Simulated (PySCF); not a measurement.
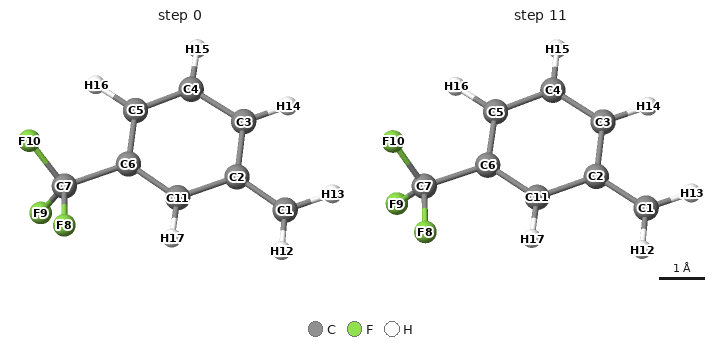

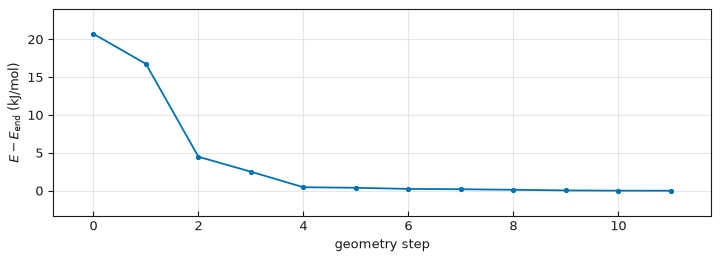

First and last geometry of a relaxation of C8H6F3 (charge +1), with the history of the run. Style: ball-and-stick. Shown at a tilt.

The start comes from GFN2-xTB. Its atoms were then displaced at random by about 0.01 Å.

The calculation used PySCF, PBE0-D3(BJ)/def2-SVP geometry optimisation, gas phase. 

> Read the history and describe the run.

It converged. F9 moves most after the best rigid fit: 0.23 Å. Largest moves by element: F 0.23 Å, H 0.07 Å, C 0.06 Å. Some distances before and after: C1–H13 1.142 → 1.095 Å, C3–C4 1.420 → 1.376 Å, C1–H12 1.055 → 1.095 Å, C4–C5 1.370 → 1.404 Å. Bond angles that change, for instance: C3–C4–H15 117.5° → 120.9°, C5–C4–H15 122.4° → 119.8°, C2–C1–H12 123.6° → 121.4°. After 11 geometry steps the energy has fallen by 20.7 kJ/mol. The run took 3.1 min on 1 thread of Intel(R) Xeon(R) Platinum 8488C (shared host).
